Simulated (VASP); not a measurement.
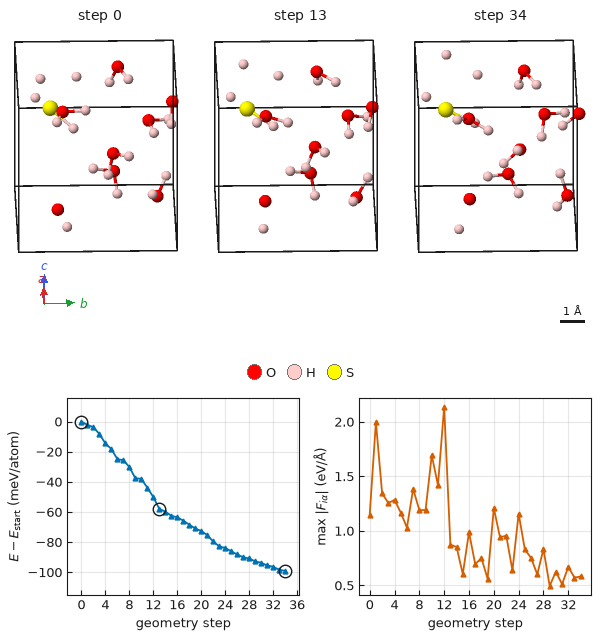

Frames of a relaxation of an amorphous cell of composition H₁₈SO₈, marked on the history of the run. The picture is a ball-and-stick view of the cell of the calculation, seen from a free direction.

The run lets the atoms move in a fixed cell.

Method: VASP, Kohn-Sham DFT of a periodic cell, PBE with D3(BJ), VASP PAW PBE potentials, recommended.

The input:
```
PREC = Accurate
ENCUT = 520
EDIFF = 1E-6
ISMEAR = -1
SIGMA = 0.05
LREAL = Auto
LASPH = T
NELM = 100
ALGO = Fast
ISIF = 2
LWAVE = F
LCHARG = F
GGA = PE
IVDW = 12
IBRION = 2
NSW = 35
EDIFFG = -0.3
```

Launched with:
```bash
cat potpaw_PBE.64/O/POTCAR potpaw_PBE.64/H/POTCAR potpaw_PBE.64/S/POTCAR > POTCAR
mpirun -np 1 vasp_gam > vasp.out
```

**Describe the path.**

The relaxation stopped without meeting its thresholds, so the last structure isn't shown to be converged. After 34 geometry steps the energy has fallen by 99.1 meV per atom. The largest force component goes from 1.1 to 0.58 eV/Å. An H atom moves most: 1.05 Å along [1 1 3]. Largest moves by element: H 1.05 Å, O 0.67 Å, S 0.23 Å. The cell doesn't change. Among the contacts that change: H–O 0.969 → 1.018 Å, H–S 1.339 → 1.358 Å, H–O 0.969 → 0.985 Å, H–S 1.339 → 1.331 Å. Bond angles that change, for instance: H–O–H 104.0° → 98.2°, H–O–H 104.0° → 108.0°, H–S–H 93.3° → 89.4°. From step 0 to 13: an H atom moves most (0.63 Å), energy −57.8 meV per atom. From step 13 to 34: an H atom moves most (0.56 Å), energy −41.2 meV per atom.

Limits of the set-up: the periodic images lie only 6.7 Å apart, so the values are limited by the cell's size.

The PBE+D3(BJ) relaxation behind this (27 atoms in its input) lasted 13 min of wall time on one MPI rank of Intel Xeon Platinum 8488C (Sapphire Rapids). The host was shared, so the time is rough.
